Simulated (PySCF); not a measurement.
**C$_{3}$H$_{5}$FSi, SMILES `F[SiH2]C1=CC1`: what the electrons do**

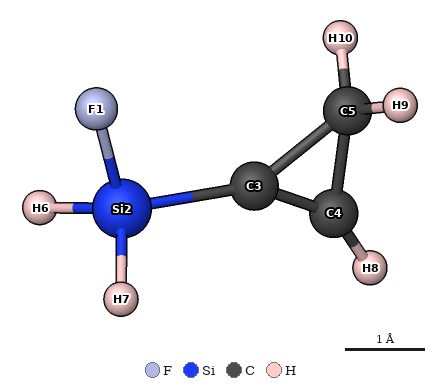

The molecule, with its atoms numbered as below. No frequency check shows the geometry to be a minimum.

Cartesian coordinates (Å):

```
F1      -1.7986    0.9032    0.0002
Si2     -1.0709   -0.5322   -0.0001
C3       0.7531   -0.2147   -0.0001
C4       1.9976   -0.6129    0.0002
C5       1.8261    0.8634   -0.0003
H6      -1.5079   -1.1758   -1.2307
H7      -1.5080   -1.1763    1.2301
H8       2.7145   -1.3968    0.0004
H9       2.0105    1.4280    0.9074
H10      2.0105    1.4284   -0.9068
```

Part 1: Excited states

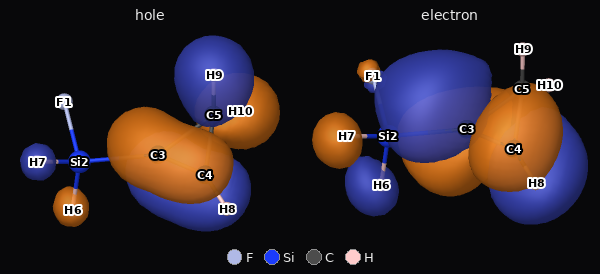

Leading natural transition orbital pair of S₂ (TDA singlet states); the surfaces enclose about 85 % of each orbital's density.

Level of theory: ωB97X/cc-pVDZ (PySCF), at a geometry from GFN2-xTB. Without diffuse functions Rydberg states are missing, so the states' numbers hold for this basis only.

Give its energy and the atoms that hole and electron lie on.

Answer. 6.48 eV (191 nm), f = 0.196 (bright); the leading pair carries 91 %; hole on C3 (28 %), C4 (27 %) and C5 (17 %), electron on C4 (33 %), C3 (30 %) and Si2 (16 %); their centroids lie 0.6 Å apart. In canonical orbitals it is mainly HOMO → LUMO (90 %). The HOMO–LUMO gap is 11.37 eV.

Part 2: Localised orbitals

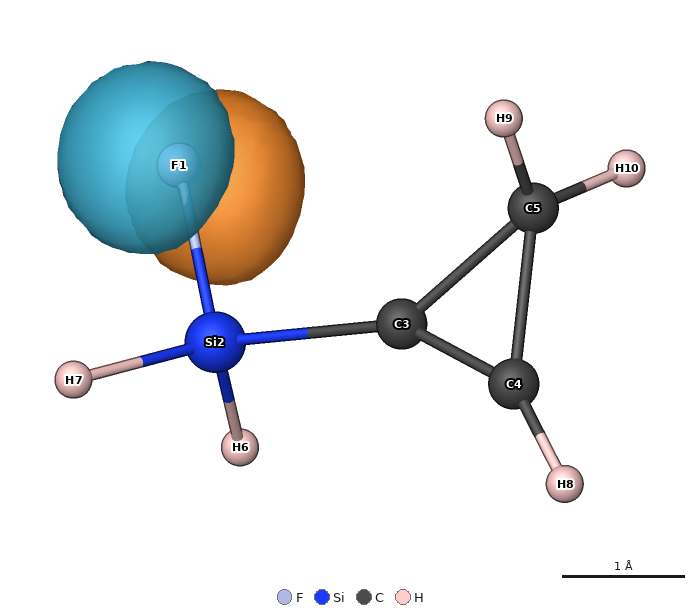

Intrinsic bond orbitals (IBO), occupied; each surface holds about 85 % of the orbital's density. Energies are diagonal elements of the Fock matrix.

Level of theory: B3LYP/6-31G* (PySCF), at a geometry from GFN2-xTB.

What does this orbital represent?

Answer. Lone pair on F1 (p-type) (F1 97 %; −11.0 eV).

Part 3: Magnetic shielding

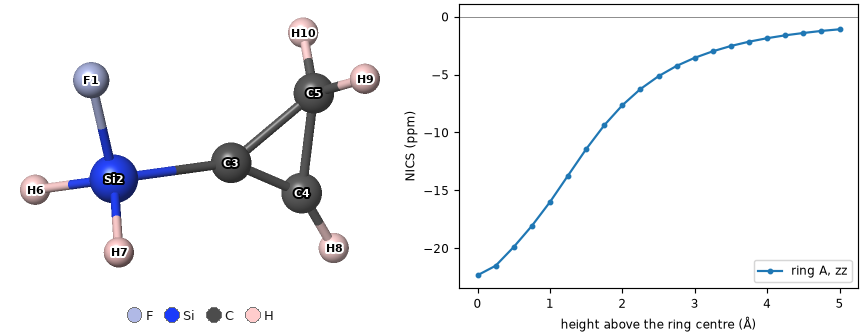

GIAO NICS scans along the ring normals; ring A: 3-membered ring C3/C4/C5.

Computed with PySCF, PBE0/6-31+G*, geometry: GFN2-xTB.

What does each scan say about the ring current?

Answer. Ring A is shielded above its centre; in a three-membered ring σ bonds weigh heavily, so the values alone don't measure π aromaticity: NICSzz reaches −22.3 ppm at 0.00 Å; NICS(0) = −28.8, NICS(1) = −7.2, NICS(1)zz = −16.0 ppm.

Cost: 3 timed runs behind this (inputs of 10 atoms) needed 9.5 s to 3.3 min of wall time each, on one thread of Arm Neoverse V1. The hosts were shared with other jobs.
